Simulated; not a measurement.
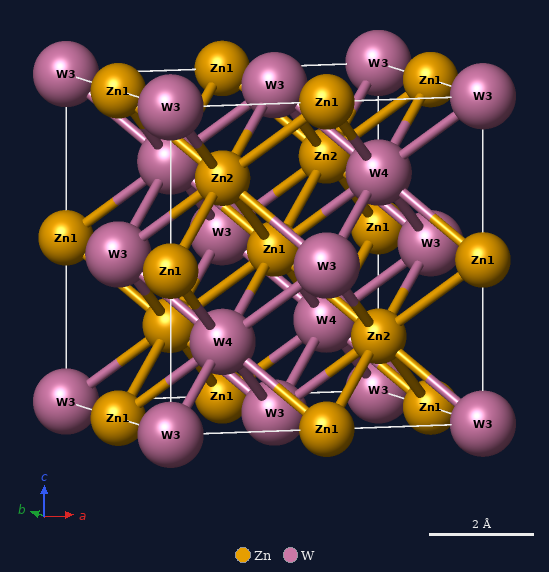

Starting structure of crystalline ZnW (built on the NaTl (B32)_227 type) (coarse preliminary run). A ball-and-stick model of the conventional cell (4 times the calculation's cell), seen slightly off an axis. Lengths and directions refer to the drawn axes.

Case: NaTl (B32) type (Fd-3m, No. 227).

These are results of an electronic-structure code, DFT r2SCAN, scalar-relativistic, plane waves, PAW, not measurements.

The input:
```yaml
crystal:
  lattice:
    - [0.0, 3.1861058053, 3.1861058053]
    - [3.1861058053, 0.0, 3.1861058053]
    - [3.1861058053, 3.1861058053, 0.0]
  atoms:
    - { symbol: Zn, position: [0.5, 0.5, 0.5] }
    - { symbol: Zn, position: [0.75, 0.75, 0.75] }
    - { symbol: W, position: [0.0, 0.0, 0.0] }
    - { symbol: W, position: [0.25, 0.25, 0.25] }
basis:
  ecutwfc: 500
kpoints:
  mp_grid: { grid: [6, 6, 6] }
hamiltonian:
  xc: r2scan
scf:
  occupations: { method: gaussian, width: 0.1 }
  lower_state_search: "off"
output:
  forces: true
  stress: true
  eigenvalues: true
relax:
  adjacent_minimum: "off"
  f_tol: 0.04
  max_steps: 70
  cell: { stress_tol: 0.4 }
```

Launched with:
```bash
dft run input.yaml --threads 1 --pin off --max-ram 2560MiB --backend cpu --events-out ev --progress --plain --runs-dir out
```

> What does the optimiser find from here?

The energy falls by 51.1 meV per atom in 2 accepted moves (4 points after the start). All forces vanish by symmetry, so only the cell relaxes. The pressure goes from −13.00 to 0.23 GPa. The line search rejected the trial step at point 1 of the run. The SCF was repeated once at an unchanged geometry on a basis and grid sized afresh for the cell, which shifted the energy by 0.5 meV per atom at most. The atoms keep their places relative to the cell (all moves are under 0.005 Å). Cell: a = b = c 6.372 → 6.211 Å (−2.5 %). Volume −7.4 %. Some distances before and after: Zn1–W4 2.759 → 2.690 Å, W3–W4 2.759 → 2.690 Å, Zn1–Zn2 2.759 → 2.690 Å. The space group stays Fd-3m (No. 227). The run took 30 s on 1 thread of Arm Neoverse V2 (shared host), peak memory 0.56 GiB.

The structure at the end:

```
CELL_PARAMETERS angstrom
0.00000 3.10564 3.10564
3.10564 0.00000 3.10564
3.10564 3.10564 0.00000
ATOMIC_POSITIONS crystal
Zn 0.50000 0.50000 0.50000
Zn 0.75000 0.75000 0.75000
W 0.00000 0.00000 0.00000
W 0.25000 0.25000 0.25000
```

The end point in the same view:

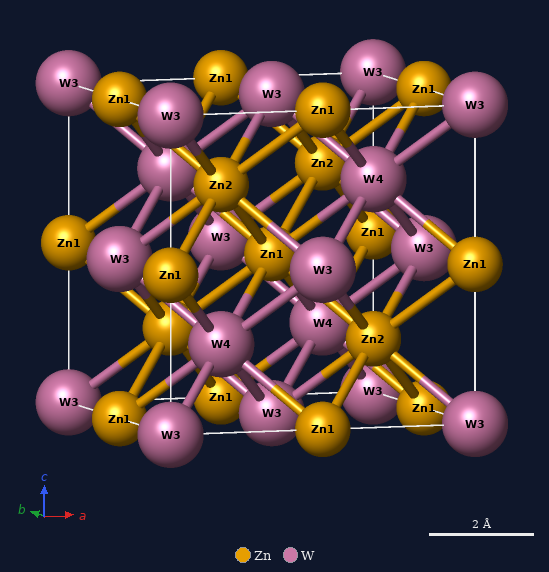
